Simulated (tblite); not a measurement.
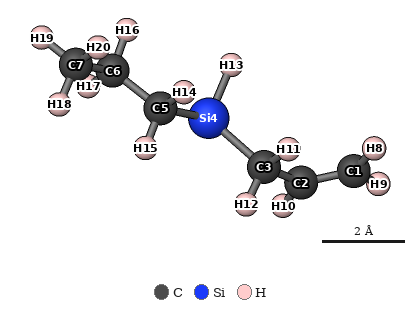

Figure 1. The input geometry (ball-and-stick view, seen at a tilt; atoms are numbered from 1 in the order of the input).

## Geometry relaxation of C6H13Si (charge −1)

System: C6H13Si, charge −1.
Method: GFN2-xTB geometry optimisation, gas phase (tblite 0.8.0).

**Log**
```
step      E/eV     max force
  0    -578.84962    2.757
  1    -579.00030    1.908
  2    -579.12778    1.164
  3    -579.19229    0.890
  4    -579.22317    0.562
  5    -579.23923    0.288
  6    -579.24933    0.282
  7    -579.25823    0.308
  8    -579.27077    0.312
  9    -579.28083    0.236
 10    -579.28722    0.182
 11    -579.29159    0.187
 12    -579.29635    0.208
 13    -579.30091    0.166
 14    -579.30425    0.145
 15    -579.30653    0.120
 16    -579.30855    0.122
 17    -579.31055    0.119
 18    -579.31219    0.080
 19    -579.31342    0.093
 20    -579.31464    0.090
 21    -579.31627    0.145
 22    -579.31825    0.167
 23    -579.32002    0.120
 24    -579.32117    0.080
 25    -579.32187    0.066
 26    -579.32241    0.056
 27    -579.32290    0.054
 28    -579.32337    0.060
 29    -579.32377    0.062
 30    -579.32409    0.044
 31    -579.32435    0.039
 32    -579.32435    0.039
 33    -579.32449    0.030
 34    -579.32488    0.041
 35    -579.32502    0.045
 36    -579.32545    0.052
 37    -579.32575    0.052
 38    -579.32608    0.044
 39    -579.32646    0.072
 40    -579.32706    0.101
 41    -579.32779    0.102
 42    -579.32845    0.072
 43    -579.32892    0.047
 44    -579.32933    0.055
 45    -579.32975    0.059
 46    -579.33016    0.056
 47    -579.33052    0.044
 48    -579.33086    0.059
 49    -579.33131    0.072
 50    -579.33190    0.064
 51    -579.33250    0.058
 52    -579.33301    0.050
 53    -579.33347    0.053
 54    -579.33400    0.059
 55    -579.33463    0.069
 56    -579.33528    0.070
 57    -579.33583    0.069
 58    -579.33633    0.077
 59    -579.33682    0.069
 60    -579.33726    0.063
 61    -579.33771    0.059
 62    -579.33822    0.073
 63    -579.33879    0.068
 64    -579.33934    0.057
 65    -579.33971    0.043
 66    -579.33992    0.031
 67    -579.34007    0.039
 68    -579.34020    0.040
 69    -579.34033    0.032
 70    -579.34046    0.028
 71    -579.34062    0.036
 72    -579.34076    0.035
 73    -579.34094    0.042
 74    -579.34109    0.033
 75    -579.34124    0.041
 76    -579.34141    0.051
 77    -579.34164    0.055
 78    -579.34193    0.049
 79    -579.34229    0.045
 80    -579.34266    0.049
 81    -579.34299    0.038
 82    -579.34327    0.038
 83    -579.34351    0.037
 84    -579.34380    0.035
 85    -579.34421    0.049
 86    -579.34470    0.050
 87    -579.34515    0.041
 88    -579.34549    0.043
 89    -579.34578    0.037
 90    -579.34606    0.032
 91    -579.34630    0.032
 92    -579.34650    0.030
 93    -579.34667    0.027
 94    -579.34683    0.029
 95    -579.34698    0.026
 96    -579.34710    0.023
 97    -579.34720    0.022
 98    -579.34728    0.022
 99    -579.34736    0.020
100    -579.34743    0.015
101    -579.34746    0.010
102    -579.34748    0.009
103    -579.34749    0.011
104    -579.34752    0.013
105    -579.34754    0.014
106    -579.34757    0.015
107    -579.34759    0.014
108    -579.34762    0.014
109    -579.34766    0.015
110    -579.34770    0.018
111    -579.34775    0.019
112    -579.34780    0.022
113    -579.34788    0.024
114    -579.34799    0.024
115    -579.34810    0.023
116    -579.34818    0.021
117    -579.34822    0.013
118    -579.34824    0.009
119    -579.34825    0.010
120    -579.34827    0.009
121    -579.34828    0.010
122    -579.34830    0.011
123    -579.34831    0.010
124    -579.34833    0.010
125    -579.34835    0.012
126    -579.34837    0.013
127    -579.34840    0.012
128    -579.34842    0.011
129    -579.34845    0.015
130    -579.34848    0.018
131    -579.34850    0.016
132    -579.34852    0.010
133    -579.34853    0.010
134    -579.34855    0.010
135    -579.34856    0.015
136    -579.34858    0.015
137    -579.34860    0.009
138    -579.34860    0.007
139    -579.34861    0.006
140    -579.34862    0.009
141    -579.34863    0.008
142    -579.34863    0.007
143    -579.34864    0.009
144    -579.34866    0.009
145    -579.34868    0.013
146    -579.34869    0.011
147    -579.34870    0.009
148    -579.34871    0.008
149    -579.34872    0.008
150    -579.34874    0.009
151    -579.34875    0.007
152    -579.34876    0.007
153    -579.34877    0.008
154    -579.34878    0.009
155    -579.34879    0.008
156    -579.34880    0.007
157    -579.34881    0.007
158    -579.34882    0.011
159    -579.34884    0.013
160    -579.34885    0.010
161    -579.34886    0.008
162    -579.34887    0.007
163    -579.34888    0.006
164    -579.34888    0.006
165    -579.34889    0.004
166    -579.34889    0.004
```

**Trajectory as extended XYZ (Å, eV, eV/Å), 11 of the 12 frames kept, from step=0 to step=166**
```
20
Properties=species:S:1:pos:R:3:forces:R:3 step=0 energy=-578.84962
C    -4.2369    0.3443    0.0975   -0.2210   0.0580   0.0620
C    -3.2199   -0.4193    0.4601    1.1530  -0.2750  -0.2230
C    -1.8849   -0.4647   -0.2449   -1.4720   0.0640  -0.5230
Si   -0.4345    0.1278    0.7634    0.2630   0.1530   2.7400
C     1.1819   -0.1643   -0.1298    0.1340   0.5000  -0.6280
C     2.4384    0.2418    0.6297   -0.3380  -0.0060   0.0600
C     3.7016   -0.0198   -0.1857    0.2890  -0.2640   0.2940
H    -4.1742    1.0213   -0.7496   -0.0710  -0.1260   0.2040
H    -5.1776    0.3213    0.6474    0.1840   0.1540  -0.2020
H    -3.3461   -1.0869    1.3299    0.3040   0.3620  -0.5090
H    -1.9413    0.1383   -1.1660   -0.3450  -0.0950  -0.0610
H    -1.7150   -1.4974   -0.5647    0.1120   0.0310   0.1470
H    -0.5723    1.5629    1.1212    0.0100  -0.4590  -0.6500
H     1.1480    0.3905   -1.0855    0.3910  -0.0610  -0.0640
H     1.2428   -1.2171   -0.3964    0.1300  -0.1600  -0.0170
H     2.4020    1.3092    0.9029   -0.1570  -0.2340  -0.1590
H     2.5078   -0.3091    1.5799   -0.1990   0.0370  -0.2410
H     3.7915   -1.0915   -0.4264   -0.0510   0.3850   0.0460
H     4.5884    0.2762    0.3912   -0.0810  -0.0830  -0.1540
H     3.6951    0.5474   -1.1110   -0.0360   0.0180  -0.1220
20
Properties=species:S:1:pos:R:3:forces:R:3 step=15 energy=-579.30653
C    -4.1970    0.3549    0.1034    0.0300   0.0100  -0.0230
C    -3.1543   -0.4098    0.4186    0.0180   0.0080   0.0090
C    -1.8531   -0.4531   -0.2437   -0.0510  -0.0340   0.0230
Si   -0.4182    0.0315    0.9935   -0.0190   0.0530   0.0180
C     1.1264   -0.1754   -0.1385    0.0050   0.0150   0.0370
C     2.3819    0.2316    0.6114   -0.0060   0.0190   0.0080
C     3.6755   -0.0138   -0.1704   -0.0260  -0.0050  -0.0060
H    -4.1815    1.0254   -0.7438    0.0530   0.0160   0.0060
H    -5.1168    0.3576    0.6758    0.0870  -0.0060   0.0100
H    -3.2464   -1.0636    1.2831    0.0630   0.0110  -0.0410
H    -1.8587    0.1709   -1.1488   -0.0110  -0.1130   0.0380
H    -1.6326   -1.4876   -0.5273    0.0060   0.0460  -0.0570
H    -0.5756    1.5161    0.9395    0.0230   0.0120   0.0450
H     1.0601    0.4183   -1.0648    0.0500  -0.0810   0.0100
H     1.2375   -1.2260   -0.4386   -0.0510   0.0490  -0.0350
H     2.3209    1.2916    0.8752   -0.0590   0.0290  -0.0240
H     2.4248   -0.3169    1.5577   -0.0330  -0.0360  -0.0360
H     3.7686   -1.0714   -0.4178    0.0000  -0.0080   0.0060
H     4.5580    0.2814    0.4031   -0.0510   0.0000   0.0080
H     3.6752    0.5488   -1.1044   -0.0280   0.0150   0.0040
20
Properties=species:S:1:pos:R:3:forces:R:3 step=30 energy=-579.32409
C    -4.1337    0.3735    0.1151    0.0160  -0.0030  -0.0100
C    -3.1125   -0.4240    0.4111    0.0230  -0.0130   0.0040
C    -1.8226   -0.4749   -0.2602    0.0010  -0.0160  -0.0030
Si   -0.4281    0.0492    0.9974   -0.0070  -0.0300  -0.0150
C     1.0941   -0.1808   -0.1475   -0.0020  -0.0030  -0.0060
C     2.3398    0.2278    0.6085   -0.0200   0.0030   0.0060
C     3.6368   -0.0044   -0.1658   -0.0090   0.0100   0.0050
H    -4.0962    1.0455   -0.7288   -0.0080   0.0430  -0.0080
H    -5.0403    0.4015    0.7028    0.0030   0.0210   0.0120
H    -3.1930   -1.0772    1.2744   -0.0170  -0.0180   0.0010
H    -1.8324    0.1286   -1.1765   -0.0030  -0.0140   0.0170
H    -1.5803   -1.5060   -0.5321   -0.0190  -0.0110  -0.0020
H    -0.5735    1.5313    0.9597   -0.0240   0.0250  -0.0140
H     1.0417    0.3948   -1.0852    0.0020   0.0000   0.0200
H     1.1853   -1.2343   -0.4396    0.0240  -0.0020   0.0100
H     2.2576    1.2861    0.8752    0.0110   0.0070  -0.0080
H     2.3715   -0.3281    1.5499    0.0170  -0.0110  -0.0030
H     3.7409   -1.0612   -0.4136    0.0100   0.0160   0.0070
H     4.5086    0.3018    0.4161    0.0060  -0.0090  -0.0060
H     3.6314    0.5617   -1.0973   -0.0010   0.0050  -0.0080
20
Properties=species:S:1:pos:R:3:forces:R:3 step=45 energy=-579.32975
C    -4.1157    0.4090    0.1268    0.0180  -0.0070  -0.0050
C    -3.1259   -0.4352    0.4010    0.0010   0.0040   0.0060
C    -1.8356   -0.5181   -0.2654    0.0000  -0.0140  -0.0270
Si   -0.4417    0.0228    0.9884    0.0150   0.0560   0.0120
C     1.1020   -0.1862   -0.1357   -0.0030  -0.0080  -0.0100
C     2.3468    0.2356    0.6172   -0.0110  -0.0010  -0.0040
C     3.6400    0.0132   -0.1682   -0.0010   0.0040  -0.0030
H    -4.0594    1.1025   -0.6980    0.0180   0.0400  -0.0130
H    -5.0161    0.4567    0.7226   -0.0120   0.0150   0.0040
H    -3.2413   -1.1040    1.2481    0.0210  -0.0290   0.0150
H    -1.8286    0.0822   -1.1819   -0.0160  -0.0010  -0.0250
H    -1.6130   -1.5541   -0.5337    0.0080  -0.0240   0.0230
H    -0.6262    1.5057    0.9131    0.0190  -0.0380   0.0280
H     1.0468    0.3896   -1.0724    0.0010  -0.0020  -0.0040
H     1.2123   -1.2377   -0.4277   -0.0040  -0.0130   0.0000
H     2.2608    1.2932    0.8848   -0.0140   0.0060  -0.0070
H     2.3973   -0.3216    1.5572   -0.0250  -0.0080  -0.0040
H     3.7484   -1.0422   -0.4187    0.0040  -0.0060   0.0060
H     4.5163    0.3208    0.4059    0.0000   0.0050   0.0090
H     3.6276    0.5785   -1.1001   -0.0180   0.0190  -0.0020
20
Properties=species:S:1:pos:R:3:forces:R:3 step=60 energy=-579.33726
C    -4.0457    0.4814    0.1517   -0.0090   0.0020  -0.0030
C    -3.1270   -0.4505    0.3873    0.0000  -0.0100  -0.0290
C    -1.8439   -0.5938   -0.2813    0.0420   0.0110   0.0450
Si   -0.4536   -0.0126    0.9691   -0.0290  -0.0380   0.0070
C     1.0954   -0.2095   -0.1462   -0.0050  -0.0050  -0.0010
C     2.3228    0.2411    0.6169    0.0060   0.0030  -0.0070
C     3.6233    0.0551   -0.1651    0.0070   0.0050   0.0030
H    -3.9230    1.2157   -0.6309   -0.0050  -0.0130   0.0070
H    -4.9456    0.5650    0.7450    0.0030   0.0370  -0.0060
H    -3.2994   -1.1490    1.2022    0.0400   0.0170  -0.0200
H    -1.8211   -0.0364   -1.2256    0.0000   0.0000   0.0490
H    -1.6383   -1.6461   -0.4947    0.0040   0.0110  -0.0030
H    -0.6535    1.4656    0.9082   -0.0010  -0.0280  -0.0260
H     1.0439    0.3549   -1.0897   -0.0190   0.0070  -0.0090
H     1.2273   -1.2620   -0.4245   -0.0100  -0.0140  -0.0040
H     2.2091    1.2957    0.8867   -0.0140   0.0000  -0.0090
H     2.3788   -0.3170    1.5561   -0.0090  -0.0060  -0.0140
H     3.7606   -0.9956   -0.4225   -0.0030   0.0080   0.0100
H     4.4897    0.3819    0.4136    0.0020   0.0080  -0.0020
H     3.5951    0.6269   -1.0933    0.0010   0.0060   0.0110
20
Properties=species:S:1:pos:R:3:forces:R:3 step=90 energy=-579.34606
C    -3.9445    0.5912    0.1478   -0.0080  -0.0090  -0.0250
C    -3.1227   -0.4256    0.3898    0.0010   0.0080   0.0030
C    -1.8605   -0.6858   -0.2820   -0.0140   0.0010  -0.0060
Si   -0.4489   -0.2066    0.9773    0.0130   0.0100  -0.0070
C     1.0896   -0.3047   -0.1666   -0.0200  -0.0050   0.0100
C     2.2773    0.2401    0.5968   -0.0140  -0.0060   0.0050
C     3.5987    0.1565   -0.1656    0.0070  -0.0050  -0.0080
H    -3.7534    1.2843   -0.6577   -0.0070   0.0270   0.0040
H    -4.8221    0.7928    0.7458    0.0030  -0.0180   0.0020
H    -3.3420   -1.0920    1.2191    0.0010   0.0090   0.0020
H    -1.7915   -0.1244   -1.2206    0.0110  -0.0050  -0.0010
H    -1.7450   -1.7494   -0.5043    0.0020   0.0060   0.0190
H    -0.6562    1.2724    1.0164    0.0110  -0.0250  -0.0060
H     0.9885    0.2502   -1.1127   -0.0030  -0.0170   0.0180
H     1.2922   -1.3485   -0.4359    0.0100   0.0190  -0.0210
H     2.0776    1.2817    0.8647    0.0050   0.0080   0.0020
H     2.3639   -0.3135    1.5360    0.0110   0.0020   0.0130
H     3.8175   -0.8798   -0.4204    0.0080  -0.0280  -0.0130
H     4.4288    0.5440    0.4276    0.0080   0.0160   0.0190
H     3.5474    0.7278   -1.0923   -0.0240   0.0120  -0.0110
20
Properties=species:S:1:pos:R:3:forces:R:3 step=105 energy=-579.34754
C    -3.9387    0.6119    0.1352    0.0020  -0.0050  -0.0030
C    -3.1220   -0.4067    0.3875   -0.0040  -0.0100  -0.0060
C    -1.8640   -0.6963   -0.2799    0.0020   0.0000  -0.0010
Si   -0.4424   -0.2550    0.9822    0.0030   0.0130   0.0030
C     1.0934   -0.3276   -0.1649    0.0050   0.0030   0.0000
C     2.2731    0.2357    0.5977    0.0050  -0.0020  -0.0010
C     3.5937    0.1751   -0.1694   -0.0010  -0.0010   0.0000
H    -3.7487    1.3032   -0.6723    0.0030   0.0020  -0.0020
H    -4.8132    0.8170    0.7366   -0.0010   0.0040  -0.0040
H    -3.3482   -1.0609    1.2244   -0.0030  -0.0020   0.0040
H    -1.7774   -0.1429   -1.2216    0.0010   0.0050   0.0010
H    -1.7729   -1.7636   -0.4950   -0.0030   0.0020   0.0060
H    -0.6381    1.2233    1.0514   -0.0010  -0.0040   0.0040
H     0.9803    0.2313   -1.1065   -0.0060  -0.0010  -0.0010
H     1.3162   -1.3642   -0.4450   -0.0010   0.0010   0.0020
H     2.0583    1.2752    0.8638    0.0010  -0.0070   0.0040
H     2.3715   -0.3139    1.5384    0.0040  -0.0020  -0.0020
H     3.8331   -0.8574   -0.4250    0.0000   0.0030  -0.0020
H     4.4174    0.5813    0.4216   -0.0040   0.0040  -0.0060
H     3.5235    0.7452   -1.0962   -0.0020  -0.0030   0.0030
20
Properties=species:S:1:pos:R:3:forces:R:3 step=120 energy=-579.34827
C    -3.9349    0.6198    0.1165    0.0010  -0.0020  -0.0020
C    -3.1276   -0.4025    0.3847    0.0030   0.0030   0.0020
C    -1.8616   -0.6995   -0.2646   -0.0020  -0.0020  -0.0010
Si   -0.4398   -0.2651    1.0015   -0.0070  -0.0020   0.0020
C     1.0909   -0.3348   -0.1538    0.0040   0.0020  -0.0020
C     2.2780    0.2229    0.6014    0.0040  -0.0010   0.0040
C     3.5891    0.1878   -0.1834    0.0000   0.0000  -0.0020
H    -3.7269    1.3086   -0.6888    0.0010  -0.0010   0.0000
H    -4.8193    0.8311    0.7014    0.0040   0.0010  -0.0010
H    -3.3715   -1.0542    1.2190    0.0040   0.0010  -0.0010
H    -1.7619   -0.1490   -1.2069    0.0020  -0.0010   0.0020
H    -1.7750   -1.7679   -0.4758    0.0020  -0.0010   0.0000
H    -0.6329    1.2127    1.0799   -0.0010   0.0010   0.0000
H     0.9693    0.2293   -1.0911    0.0000   0.0060  -0.0040
H     1.3096   -1.3697   -0.4423    0.0000  -0.0030   0.0030
H     2.0596    1.2555    0.8901   -0.0020  -0.0010   0.0010
H     2.3952   -0.3434    1.5298   -0.0030   0.0000   0.0090
H     3.8505   -0.8397   -0.4370   -0.0050   0.0000  -0.0050
H     4.4100    0.6174    0.3947    0.0010  -0.0040  -0.0030
H     3.4940    0.7513   -1.1118   -0.0050   0.0030  -0.0010
20
Properties=species:S:1:pos:R:3:forces:R:3 step=135 energy=-579.34856
C    -3.9216    0.6277    0.1061   -0.0020   0.0010  -0.0020
C    -3.1243   -0.4003    0.3821   -0.0030   0.0050  -0.0010
C    -1.8583   -0.7087   -0.2610    0.0040   0.0000   0.0040
Si   -0.4415   -0.2767    1.0117    0.0070  -0.0090  -0.0100
C     1.0890   -0.3392   -0.1446   -0.0070   0.0000   0.0010
C     2.2771    0.2191    0.6086   -0.0070  -0.0030  -0.0020
C     3.5787    0.1970   -0.1917   -0.0020   0.0000   0.0010
H    -3.7043    1.3103   -0.7020    0.0020   0.0000  -0.0030
H    -4.8058    0.8510    0.6864    0.0000  -0.0020   0.0030
H    -3.3755   -1.0461    1.2188    0.0000   0.0010  -0.0010
H    -1.7496   -0.1614   -1.2041   -0.0020  -0.0010   0.0000
H    -1.7772   -1.7780   -0.4690    0.0020  -0.0040   0.0030
H    -0.6370    1.2002    1.0952   -0.0020   0.0060   0.0010
H     0.9649    0.2280   -1.0801   -0.0040   0.0000   0.0050
H     1.3095   -1.3729   -0.4376   -0.0010   0.0050   0.0060
H     2.0545    1.2483    0.9064    0.0020  -0.0030   0.0010
H     2.4045   -0.3535    1.5320    0.0010   0.0010  -0.0010
H     3.8402   -0.8274   -0.4573    0.0010   0.0010  -0.0050
H     4.4059    0.6260    0.3776    0.0030  -0.0010   0.0010
H     3.4656    0.7673   -1.1140    0.0080   0.0020  -0.0010
20
Properties=species:S:1:pos:R:3:forces:R:3 step=150 energy=-579.34874
C    -3.9206    0.6274    0.0966    0.0010  -0.0010   0.0000
C    -3.1235   -0.3988    0.3803    0.0000   0.0000   0.0020
C    -1.8551   -0.7116   -0.2556   -0.0020   0.0000  -0.0010
Si   -0.4420   -0.2756    1.0202   -0.0020   0.0080   0.0010
C     1.0859   -0.3361   -0.1385    0.0000  -0.0010  -0.0020
C     2.2792    0.2168    0.6102    0.0010   0.0010  -0.0010
C     3.5766    0.1987   -0.1974    0.0040  -0.0010  -0.0020
H    -3.7029    1.3062   -0.7147    0.0030  -0.0030   0.0000
H    -4.8054    0.8530    0.6753   -0.0020   0.0000  -0.0030
H    -3.3773   -1.0395    1.2201   -0.0010   0.0000   0.0010
H    -1.7415   -0.1696   -1.2012   -0.0010   0.0020   0.0000
H    -1.7730   -1.7822   -0.4578   -0.0040   0.0000   0.0040
H    -0.6423    1.2018    1.1046    0.0030  -0.0080  -0.0020
H     0.9578    0.2329   -1.0722    0.0030   0.0050  -0.0010
H     1.3022   -1.3697   -0.4342    0.0030  -0.0020  -0.0020
H     2.0602    1.2444    0.9155   -0.0030   0.0020   0.0040
H     2.4118   -0.3616    1.5292    0.0000   0.0010  -0.0010
H     3.8312   -0.8229   -0.4797   -0.0020  -0.0060  -0.0030
H     4.4097    0.6139    0.3735   -0.0010   0.0020   0.0040
H     3.4638    0.7831   -1.1110    0.0000   0.0020   0.0010
20
Properties=species:S:1:pos:R:3:forces:R:3 step=166 energy=-579.34889
C    -3.9173    0.6292    0.0876    0.0000   0.0000   0.0000
C    -3.1248   -0.3968    0.3844   -0.0010   0.0000   0.0000
C    -1.8558   -0.7185   -0.2461   -0.0020  -0.0010  -0.0030
Si   -0.4394   -0.2798    1.0249   -0.0010   0.0010   0.0000
C     1.0853   -0.3342   -0.1387    0.0010   0.0020   0.0000
C     2.2802    0.2149    0.6104    0.0010  -0.0010   0.0000
C     3.5754    0.2034   -0.2010   -0.0010   0.0000  -0.0010
H    -3.6916    1.2997   -0.7284   -0.0010  -0.0010  -0.0020
H    -4.8055    0.8629    0.6578    0.0020  -0.0010   0.0030
H    -3.3842   -1.0305    1.2278    0.0000   0.0010   0.0020
H    -1.7397   -0.1831   -1.1951    0.0020   0.0000  -0.0020
H    -1.7781   -1.7907   -0.4412   -0.0010  -0.0010   0.0020
H    -0.6416    1.1966    1.1117    0.0000  -0.0010  -0.0010
H     0.9549    0.2406   -1.0686    0.0020   0.0020   0.0000
H     1.3019   -1.3660   -0.4409   -0.0010   0.0020  -0.0010
H     2.0609    1.2398    0.9247    0.0000  -0.0020   0.0000
H     2.4161   -0.3703    1.5247    0.0000  -0.0010   0.0000
H     3.8211   -0.8147   -0.5038    0.0020   0.0020   0.0010
H     4.4128    0.6017    0.3759   -0.0030  -0.0010   0.0000
H     3.4645    0.8063   -1.1027    0.0000  -0.0010   0.0000
```

This output came from the following input.

**Input**
```
{"job": {"xc": "GFN2-xTB", "basis": "xTB", "kind": "relax"}, "charge": -1, "multiplicity": 1}
C     -4.236900     0.344300     0.097500
C     -3.219900    -0.419300     0.460100
C     -1.884900    -0.464700    -0.244900
Si    -0.434500     0.127800     0.763400
C      1.181900    -0.164300    -0.129800
C      2.438400     0.241800     0.629700
C      3.701600    -0.019800    -0.185700
H     -4.174200     1.021300    -0.749600
H     -5.177600     0.321300     0.647400
H     -3.346100    -1.086900     1.329900
H     -1.941300     0.138300    -1.166000
H     -1.715000    -1.497400    -0.564700
H     -0.572300     1.562900     1.121200
H      1.148000     0.390500    -1.085500
H      1.242800    -1.217100    -0.396400
H      2.402000     1.309200     0.902900
H      2.507800    -0.309100     1.579900
H      3.791500    -1.091500    -0.426400
H      4.588400     0.276200     0.391200
H      3.695100     0.547400    -1.111000
```

The first line tells a small driver script what to run in tblite; the rest is the geometry in Å.

Launch command:
```bash
OMP_NUM_THREADS=1 python <driver script> task.json out
```

**Key numbers**

| quantity | value |
| --- | --- |
| outcome | converged |
| total energy | −579.3489 eV |
| hardware | 1 CPU thread, shared host |
| wall time | 1.3 s |
| peak memory | 0.21 GiB |

Hardware: one thread of Intel Xeon at 2.8 GHz. The machine was shared with other jobs.
